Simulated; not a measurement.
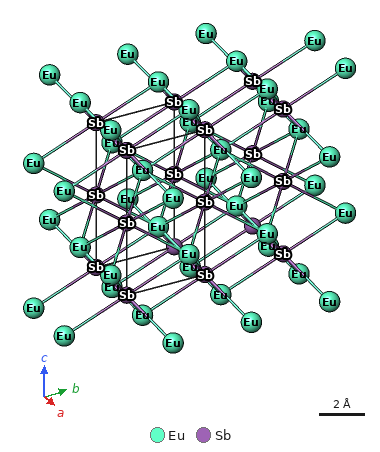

Starting structure of a crystal of EuSb (built on the antiNiAs type). The picture is a ball-and-stick view of the cell of the calculation, repeated 1 × 2 × 1 with one cell outlined, seen slightly off an axis.

Theory: DFT PBE+U, scalar-relativistic, plane waves, PAW.

The input:
```yaml
crystal:
  lattice:
    - [5.0040390254, 0.0, 0.0]
    - [-2.5020195127, 4.3336249175, 0.0]
    - [0.0, 0.0, 6.6786514739]
  atoms:
    - { symbol: Eu, position: [0.3333333333, 0.6666666667, 0.25], spin: 7.6 }
    - { symbol: Eu, position: [0.6666666667, 0.3333333333, 0.75], spin: 7.6 }
    - { symbol: Sb, position: [0.0, 0.0, 0.0] }
    - { symbol: Sb, position: [0.0, 0.0, 0.5] }
basis:
  ecutwfc: 420
  ecutrho_ratio: 4
kpoints:
  mp_grid: { grid: [8, 8, 4] }
hamiltonian:
  xc: pbe
  hubbard: { sites: [{ species: Eu, l: f, u_eff: 6.0 }] }
scf:
  occupations: { method: gaussian, width: 0.05 }
  lower_state_search: "off"
output:
  forces: true
  stress: true
  eigenvalues: true
  populations: true
magnetization:
  spin_polarized: true
relax:
  f_tol: 0.01
  max_steps: 40
  cell: { stress_tol: 0.1, fix: [volume] }
checkpoint:
  read: start.run
  write: ck
  compress: false
  write_wavefunctions: false
  write_every: 100000
```

Launched with:
```bash
dft run input.yaml --threads 2 --pin off --max-ram 2662MiB --backend cpu --events-out ev --progress --plain --runs-dir out
```

### Predict the outcome.

No atom moves by more than 0.005 Å relative to the cell. The drawn cell changes at constant volume: a = b 5.004 → 5.024 Å (+0.4 %), c 6.679 → 6.626 Å (−0.8 %). The space group stays P6_3/mmc (No. 194). The energy falls by 0.3 meV per atom in 2 accepted moves (3 points after the start). All forces vanish by symmetry, so only the cell relaxes. The pressure goes from 0.07 to 0.06 GPa. The SCF was repeated once at an unchanged geometry on a basis and grid sized afresh for the cell, which shifted the energy by less than 0.05 meV per atom at most.

Final geometry:

```
CELL_PARAMETERS angstrom
5.02400 0.00000 0.00000
-2.51200 4.35092 0.00000
0.00000 0.00000 6.62567
ATOMIC_POSITIONS crystal
Eu 0.33333 0.66667 0.25000
Eu 0.66667 0.33333 0.75000
Sb 0.00000 0.00000 0.00000
Sb 0.00000 0.00000 0.50000
```

Cost: the PBE+U fixed-volume relaxation behind this (4 atoms in its input) took 57 s (wall time) on 2 threads of Arm Neoverse V2, with a peak memory of 0.76 GiB. The host was shared with other jobs. The program was a development build.
